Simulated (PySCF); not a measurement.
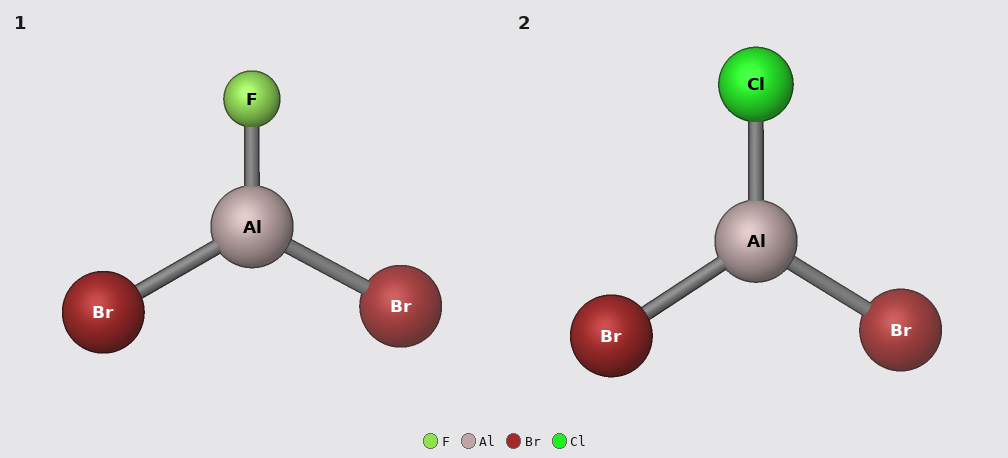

2 molecules with one skeleton, seen from the same side and at one scale. Charge 0, singlet. Computed geometries: GFN2-xTB optimisations, one conformation each. Properties computed with PySCF 2.14.0.

One atom differs, called X below: F in panel 1, Cl in panel 2. Their formulas are AlBr2F (`[F][Al]([Br])[Br]`), AlBr2Cl (`[Cl][Al]([Br])[Br]`).

Question: In which is the GIAO shielding of the Al bonded to X larger (PBE0/pcSseg-1)?

Answer: In panel 1 (X = F).

Question: In which is the length of X–Al larger (GFN2-xTB)?

Answer: In panel 2 (X = Cl).

Give the values. With GFN2-xTB: length of X–Al (Å), mean angle X–Al–Br (°). With PBE0/pcSseg-1: dipole moment (D), HOMO energy (Kohn–Sham orbital) (eV), HOMO–LUMO gap (eV), Hirshfeld charge of X (e), GIAO shielding of the Al bonded to X (ppm).

```
                                  quantity  1 (F)  2 (Cl)   2 − 1
                        length of X–Al (Å)  1.642   2.015  +0.373
                    mean angle X–Al–Br (°)  118.4   121.7    +3.3
                         dipole moment (D)   0.72    0.18   −0.54
      HOMO energy (Kohn–Sham orbital) (eV)  −8.97   −8.74   +0.23
                        HOMO–LUMO gap (eV)   7.40    7.26   −0.14
                 Hirshfeld charge of X (e)  −0.29   −0.16   +0.13
GIAO shielding of the Al bonded to X (ppm)  426.9   387.5   −39.4
```

The geometry is semi-empirical. Around Al, Br such bond lengths and angles can be off by a tenth of an ångström or more and by several degrees, and values that hang on the shape move with them.

Of two timed runs behind this (PBE0/pcSseg-1 NMR shielding; inputs of 4 atoms), the shorter took 19 s of wall time and the longer 21 s, on one thread of Arm Neoverse V2. The hosts were shared, so the times are rough.
